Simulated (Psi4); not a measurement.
## MoCl4O (charge +1): energy and gradient calculation

MoCl4O, charge +1, multiplicity 2, computed with HF/STO-3G, UHF (Psi4 1.11).

The run did not end well. The geometry is that of the parent species in another charge or spin state. The geometry comes from this level: PBE0-D4/def2-TZVP.

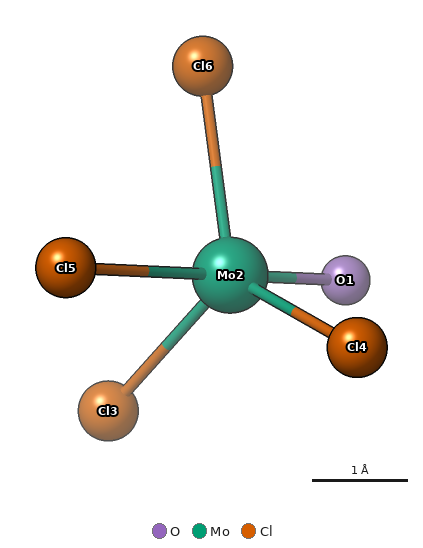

Fig. 1: The input geometry (ball-and-stick view, seen at a tilt; atoms are numbered from 1 in the order of the input). Sticks mark near contacts. Bond lengths as drawn: Cl–Mo 2.23 to 2.37 Å and Mo–O 1.67 Å.

### The input (cl4moo.in)
```
memory 1600 MB

molecule molecule1 {
  1 2
  O     -1.22321972    -2.93444232     1.39822726
  Mo    -0.11387490    -0.27374573     0.13003205
  Cl     3.90224665    -1.42593064     0.72248009
  Cl    -1.98014952    -1.02270088    -3.57972710
  Cl     1.46501018     3.51842438    -1.67223754
  Cl    -2.05003159     2.13839519     3.00120634
  units au
  symmetry c1
}

set {
  basis STO-3G
  reference uhf
  puream true
  e_convergence 1e-09
  d_convergence 1e-06
  scf_type pk
  maxiter 150
  damping_percentage 30
  guess sap
}

e, wfn = gradient("hf", return_wfn=True)
```

Launched with:
```bash
psi4 -n 1 cl4moo.in cl4moo.out
```

### What the program printed
```
Psi4 1.11 release

gradient() will perform analytic gradient computation.

   => Loading Basis Set <=

    Name: STO-3G
    Role: ORBITAL
    Keyword: BASIS

         ---------------------------------------------------------
                                   SCF
                              UHF Reference
                        1 Threads,   1525 MiB Core
         ---------------------------------------------------------

  ==> Geometry <==

    Molecular point group: c1
    Full point group: C1

    Geometry (in Bohr), charge = 1, multiplicity = 2:

       Center              X                  Y                   Z               Mass
    ------------   -----------------  -----------------  -----------------  -----------------
         O           -1.286431992904    -3.085951348832     1.470522468975    15.994914619570
         MO          -0.177087172904    -0.425254758832     0.202327258975    97.905404820000
         CL           3.839034377096    -1.577439668832     0.794775298975    34.968852682000
         CL          -2.043361792904    -1.174209908832    -3.507431891025    34.968852682000
         CL           1.401797907096     3.366915351168    -1.599942331025    34.968852682000
         CL          -2.113243862904     1.986886161168     3.073501548975    34.968852682000

  Running in c1 symmetry.

  Rotational constants: A =      0.03472  B =      0.03470  C =      0.03230 [cm^-1]
  Rotational constants: A =   1040.95315  B =   1040.31238  C =    968.24986 [MHz]
  Nuclear repulsion = 1130.042608263166812

  Charge       = 1
  Multiplicity = 2
  Electrons    = 117
  Nalpha       = 59
  Nbeta        = 58

  ==> Algorithm <==

  SCF Algorithm Type is PK.
  DIIS enabled.
  MOM disabled.
  Fractional occupation disabled.
  Guess Type is SAP.
  Energy threshold   = 1.00e-09
  Density threshold  = 1.00e-06
  Integral threshold = 1.00e-12

  ==> Primary Basis <==

  Basis Set: STO-3G
    Blend: STO-3G
    Number of shells: 34
    Number of basis functions: 68
    Number of Cartesian functions: 70
    Spherical Harmonics?: true
    Max angular momentum: 2

  ==> Integral Setup <==

  Using in-core PK algorithm.
   Calculation information:
      Number of atoms:                   6
      Number of AO shells:              34
      Number of primitives:            102
      Number of atomic orbitals:        70
      Number of basis functions:        68

      Integral cutoff                 1.00e-12
      Number of threads:                 1

  Performing in-core PK
  Using 5506062 doubles for integral storage.
  We computed 100409 shell quartets total.
  Whereas there are 177310 unique shell quartets.

  ==> DiskJK: Disk-Based J/K Matrices <==

    J tasked:                  Yes
    K tasked:                  Yes
    wK tasked:                  No
    Memory [MiB]:             1144
    Schwarz Cutoff:          1E-12

  Minimum eigenvalue in the overlap matrix is 2.1057897607E-01.
  Reciprocal condition number of the overlap matrix is 1.0251961600E-01.
    Using symmetric orthogonalization.

  ==> Pre-Iterations <==

  ==> SAP guess <==

   => Molecular Quadrature <=

    Radial Scheme          =       TREUTLER
    Pruning Scheme         =           NONE
    Nuclear Scheme         =       TREUTLER

    Blocking Scheme        =         OCTREE
    BS radius alpha        =              1
    Pruning alpha          =              1
    Radial Points          =             75
    Spherical Points       =            302
    Total Points           =         122235
    Total Blocks           =           1011
    Max Points             =            256
    Max Functions          =             54
    Weights Tolerance      =       1.00E-15

   -------------------------------------------------------
    Irrep   Nso     Nmo     Nalpha   Nbeta   Ndocc  Nsocc
   -------------------------------------------------------
     A         68      68      59      58      58       1
   -------------------------------------------------------
    Total      68      68      59      58      58       1
   -------------------------------------------------------

  ==> Iterations <==

                        Total Energy        Delta E     RMS |[F,P]|

   @UHF iter   1: -5827.10936024635339   -5.82711e+03   1.71181e-02 ADIIS/DIIS
   @UHF iter   2: -5827.03131851547460    7.80417e-02   1.52233e-02 ADIIS/DIIS/DAMP=30%
   @UHF iter   3: -5826.54344304328515    4.87875e-01   6.71066e-03 ADIIS/DIIS/DAMP=30%
   @UHF iter   4: -5825.44353969834810    1.09990e+00   3.71342e-03 ADIIS/DIIS/DAMP=30%
   @UHF iter   5: -5828.66091738996147   -3.21738e+00   1.31914e-03 ADIIS/DIIS/DAMP=30%
   @UHF iter   6: -5827.60013461615108    1.06078e+00   8.69587e-04 ADIIS/DIIS/DAMP=30%
   @UHF iter   7: -5828.13308524921922   -5.32951e-01   2.98819e-04 ADIIS/DIIS/DAMP=30%
   @UHF iter   8: -5828.04833081268225    8.47544e-02   2.09108e-04 ADIIS/DIIS/DAMP=30%
   @UHF iter   9: -5828.05298667803982   -4.65587e-03   1.65825e-04 ADIIS/DIIS/DAMP=30%
   @UHF iter  10: -5828.03928940352853    1.36973e-02   1.41896e-04 ADIIS/DIIS/DAMP=30%
[... 130 lines of further cycles ...]
   @UHF iter 141: -5828.03372917686465    1.51443e-04   3.64907e-05 DIIS/DAMP=30%
   @UHF iter 142: -5828.03313944879756    5.89728e-04   2.79896e-05 DIIS/DAMP=30%
   @UHF iter 143: -5828.03304484568343    9.46031e-05   3.16278e-05 DIIS/DAMP=30%
   @UHF iter 144: -5828.03361712830701   -5.72283e-04   3.30814e-05 DIIS/DAMP=30%
   @UHF iter 145: -5828.03440219122149   -7.85063e-04   4.15406e-05 DIIS/DAMP=30%
   @UHF iter 146: -5828.03304044593915    1.36175e-03   5.00091e-05 DIIS/DAMP=30%
   @UHF iter 147: -5828.03339695853538   -3.56513e-04   4.38196e-05 DIIS/DAMP=30%
   @UHF iter 148: -5828.03333382756955    6.31310e-05   6.17927e-05 DIIS/DAMP=30%
   @UHF iter 149: -5828.03464804386385   -1.31422e-03   4.26548e-05 DIIS/DAMP=30%
   @UHF iter 150: -5828.03199443431731    2.65361e-03   8.12953e-05 DIIS/DAMP=30%

PsiException: Could not converge SCF iterations in 150 iterations.

  Failed to converge.

psi4.driver.p4util.exceptions.SCFConvergenceError: Could not converge SCF iterations in 150 iterations.

Printing out the relevant lines from the Psithon --> Python processed input file:
    core.set_global_option("D_CONVERGENCE", 1e-06)
    core.set_global_option("SCF_TYPE", "pk")
    core.set_global_option("MAXITER", 150)
    core.set_global_option("DAMPING_PERCENTAGE", 30)
    core.set_global_option("GUESS", "sap")
--> e, wfn = gradient("hf", return_wfn=True)

!-------------------------------------------------------!
!                                                       !
!  Could not converge SCF iterations in 150 iterations. !
!                                                       !
!-------------------------------------------------------!

    Psi4 run time: 0:00:05.76
```

### What the run reported

| quantity | value |
| --- | --- |
| outcome | not converged |
| hardware | 1 thread of Intel Xeon @ 2.50GHz (Skylake/Cascade Lake), 96 GiB of memory available, shared host |
| wall time | 7.2 s |
| peak memory | 0.23 GiB |

### What went wrong

The run did not converge: “Could not converge SCF iterations in 150 iterations.” Its last values are not results.
